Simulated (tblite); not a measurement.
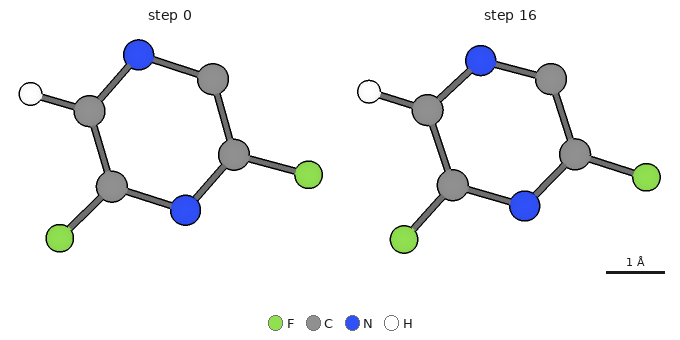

The structure of C4HF2N2 (multiplicity 2) before (left) and after (right) a relaxation, at one scale.

A ball-and-stick model, seen at a tilt.

Theory: GFN2-xTB geometry optimisation, gas phase in tblite 0.8.0. 

**Describe what moved and what it gained.**

The atom that moves furthest after the best rigid fit is an N atom (0.11 Å). Largest moves by element: N 0.11 Å, F 0.08 Å, H 0.05 Å, C 0.04 Å. Among the contacts that change: C–N 1.372 → 1.278 Å, C–N 1.357 → 1.316 Å, C–F 1.356 → 1.317 Å, C–C 1.381 → 1.391 Å. Bond angles that change, for instance: C–N–C 114.0° → 123.2°, N–C–C 123.3° → 115.7°, C–C–N 124.1° → 119.1°. After 16 geometry steps the energy has fallen by 0.464 eV. The run took 0.07 s on 1 thread of Arm Neoverse V2 (shared host).
